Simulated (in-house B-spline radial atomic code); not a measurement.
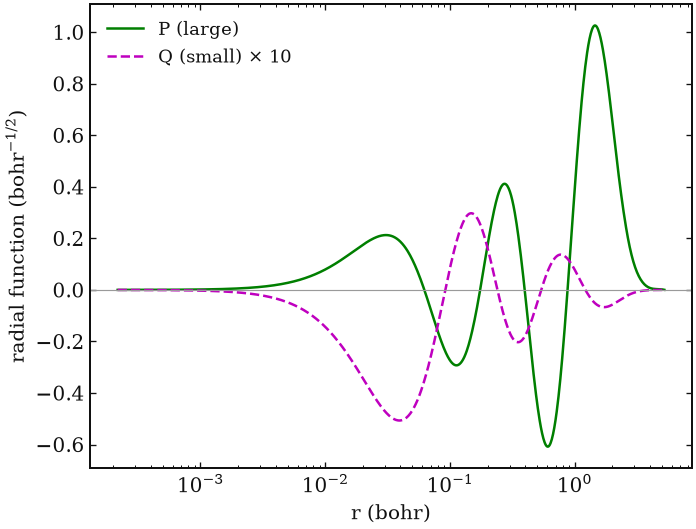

System: the uranium ion U¹²⁺, configuration [Ar] 3d10 4s1 4p6 4d10 4f14 5s2 5p6 5d10 6s2 6p1 (open shells shared over both j by 2j + 1). All numbers are computed, not measured: Dirac-Hartree-Fock, average of configuration, Fermi nucleus, basis-set limit (an in-house B-spline radial code).

```
Z = 92
electrons = 80.0
configuration = 1s2 2s2 2p6 3s2 3p6 3d10 4s1 4p6 4d10 4f14 5s2 5p6 5d10 6s2 6p1
hamiltonian = dirac
method = hf
spin_polarised = False
nucleus = fermi
rms_radius = 5.8571
mass_number = 238
atomic_mass = 238.050786936
speed_of_light = 137.035999084
```

The plot shows the large and small radial components of the 6p3/2 spinor.

Read the plot.

Answer. The spinor has κ = −2: the large component has l = 1 and 4 radial nodes (r = 0.0622, 0.174, 0.396 and 0.874 bohr), the small one has l = 2. The small component carries 0.032 % of the norm; ⟨r⟩ = 1.49 bohr and the eigenvalue is −178.8 eV.

Run time: the run behind this took 2.1 s of wall time on one thread (processor not recorded).
